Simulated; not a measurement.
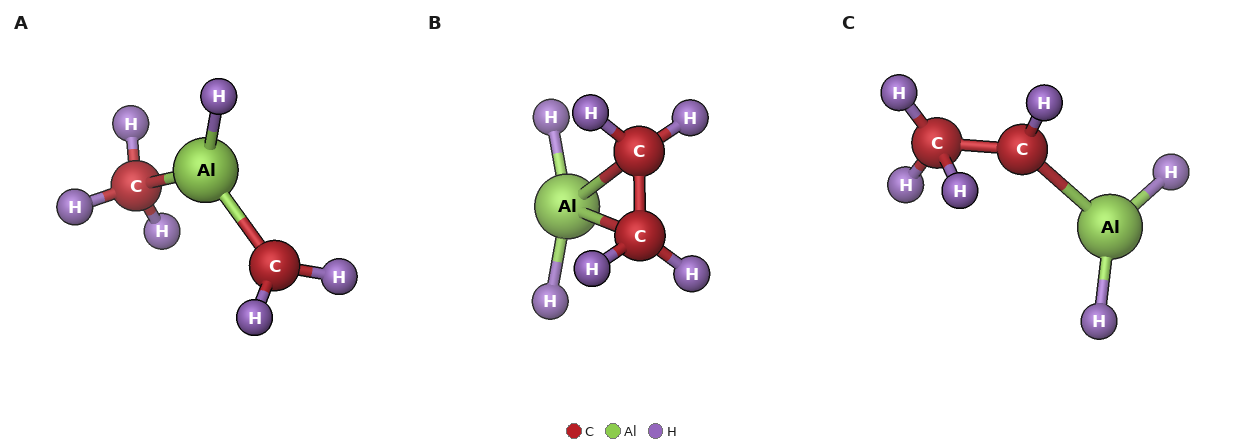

3 stationary structures of one formula. The species has charge +1 and is a spin singlet. Geometries: PBE-D4/def2-SVP. Electronic energies: PBE-D4/def2-SVP, without zero-point energy. No frequency run is at hand to confirm each as a minimum. Each is one conformer, not always the lowest.

Question: Which structure is the most stable?

Answer: B is lowest; C lies 125.4 kJ/mol above it, A lies 162.7 kJ/mol above it.

Run times: 3 timed runs behind this (inputs of 9 atoms) took 18 to 19 s of wall time each, on 2 threads of Arm Neoverse V1. The hosts were shared with other jobs. The program was a development build.
